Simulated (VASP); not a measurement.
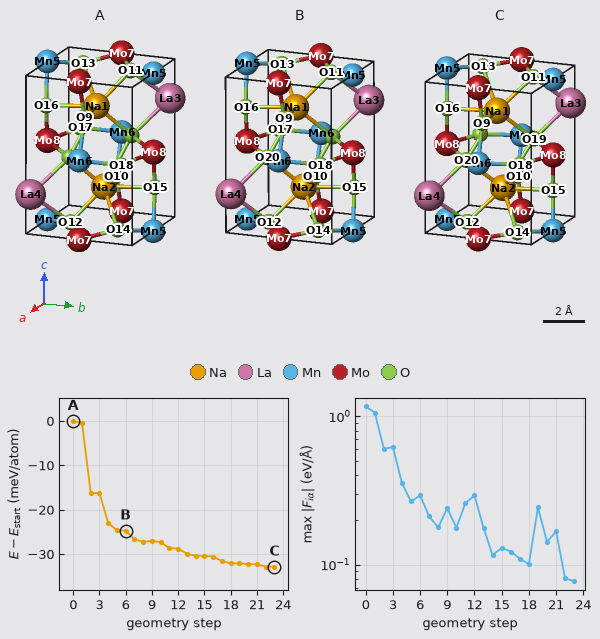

Frames of a relaxation of crystalline NaLaMnMoO6 (a generated structure, set up in P-1), marked on the history of the run. A ball-and-stick model of the cell of the calculation, seen slightly off an axis.

The run lets cell and atoms move.

Level of theory: Kohn-Sham DFT of a periodic cell, PBE, VASP PAW PBE potentials, recommended (VASP 6.6.1).

Input
```
SYSTEM = NaLaMnMoO6
ALGO     = Fast           ! electronic algorithm
EDIFF    = 1E-4           ! SCF threshold, eV
EDIFFG   = -0.08          ! ionic threshold
ENCUT    = 520            ! plane-wave cutoff, eV
GGA      = PE             ! functional
IBRION   = 2              ! ionic algorithm
ISIF     = 3              ! what is computed and relaxed
ISMEAR   = 0              ! smearing method
ISPIN    = 2              ! spin polarisation
LASPH    = .True.         ! aspherical terms in the spheres
LCHARG   = .False.        ! write CHGCAR
LMAXMIX  = 6              ! l up to which the mixer works
LORBIT   = 11             ! projections on sites
LREAL    = Auto         
LWAVE    = .False.        ! write WAVECAR
MAGMOM   = 0 0 0 0 4 4 1 1 0 0 0 0 0 0 0 0 0 0 0 0 ! initial moments
NELM     = 60             ! most SCF steps
NSW      = 24             ! ionic steps
PREC     = Normal         ! precision mode
SIGMA    = 0.15           ! smearing width, eV
```

Run as
```bash
cat potpaw_PBE.64/Na_pv/POTCAR potpaw_PBE.64/La/POTCAR potpaw_PBE.64/Mn_pv/POTCAR potpaw_PBE.64/Mo_sv/POTCAR potpaw_PBE.64/O/POTCAR > POTCAR
mpirun -np 4 vasp_std > vasp.out
```

Question: Describe the path.

Answer: The relaxation stopped without meeting its thresholds, so the last structure isn't shown to be converged. The energy falls by 32.8 meV per atom in 23 geometry steps. Largest force component: 1.2 eV/Å at the start, 0.077 eV/Å at the end. The pressure goes from −6.60 to 0.60 GPa. The largest moves relative to the cell, 0.17 Å, are those of O13 and O14. O14 goes along −c. By element the largest moves are O 0.17 Å, Na 0.05 Å, La 0.03 Å. Mo and Mn stay in place. Cell: a 5.600 → 5.565 Å (−0.6 %), b 5.650 → 5.636 Å (−0.3 %), c 8.100 → 7.752 Å (−4.3 %), β 90.1° → 89.8°, γ 90.0° → 91.1°. Volume −5.2 %. Near-neighbour distances that change, for instance: La3–O14 2.865 → 2.612 Å, La3–O18 2.838 → 2.598 Å, Mn5–O15 2.181 → 2.000 Å, Mn6–O10 2.181 → 2.007 Å. Bond angles that change, for instance: Na1–O11–Na2 101.4° → 93.9°, Mn5–O14–Mo7 149.6° → 155.9°, Mn6–O17–Mo8 151.1° → 157.0°. The space group stays P-1 (No. 2). From step 0 to 6: O atoms move most (0.09 Å), volume −3.6 %, energy −24.7 meV per atom. From step 6 to 23: O atoms move most (0.14 Å), volume −1.6 %, energy −8.1 meV per atom.

Timing: the PBE cell relaxation behind this (20 atoms in its input) lasted 28 min of wall time on 4 MPI ranks of Intel Xeon Platinum 8488C (Sapphire Rapids). The host was shared with other jobs, which can slow a run.
